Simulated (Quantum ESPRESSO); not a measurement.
# Bands of 2H-WTe₂, 1 layer, rectangular cell along high-symmetry lines

2H-WTe₂, 1 layer, rectangular cell, a = 3.567 Å and b = 6.179 Å in the plane. The bands below were taken from a PBE calculation by Quantum ESPRESSO. Dots are the computed points. Zero is the top of the valence band.

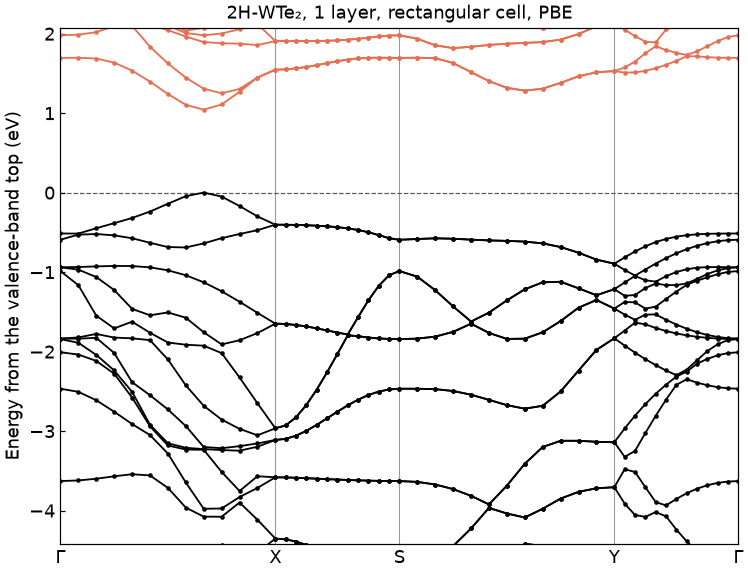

Both band edges lie between X and Γ (about 33 % of the way from X) on this path. The smallest gap on the path, 1.04 eV, is a vertical one to within 0.01 eV. PBE as a rule gives too small a gap, so the measured one is probably larger. Spin–orbit coupling is left out.

| point | highest filled (eV) | lowest empty (eV) | difference (eV) |
| --- | --- | --- | --- |
| Γ | −0.51 | 1.69 | 2.21 |
| X | −0.40 | 1.55 | 1.95 |
| S | −0.59 | 1.69 | 2.29 |
| Y | −0.89 | 1.53 | 2.42 |

Measured cost of this study's runs, whether or not they are used above (Quantum ESPRESSO's pw.x, PBE, Te2W, 6 atoms, cutoff 40 Ry), all on 4 MPI ranks of Intel Xeon 6975P-C (Granite Rapids), shared host:

| run | k-mesh | wall time |
| --- | --- | --- |
| SCF | 8×6×1 | 41 s |
| bands at fixed density | – | 52 s |

Each time is that of one step. Some steps read the files of earlier runs, which need not all be listed here.

[This study's Quantum ESPRESSO runs used version 7.5.]
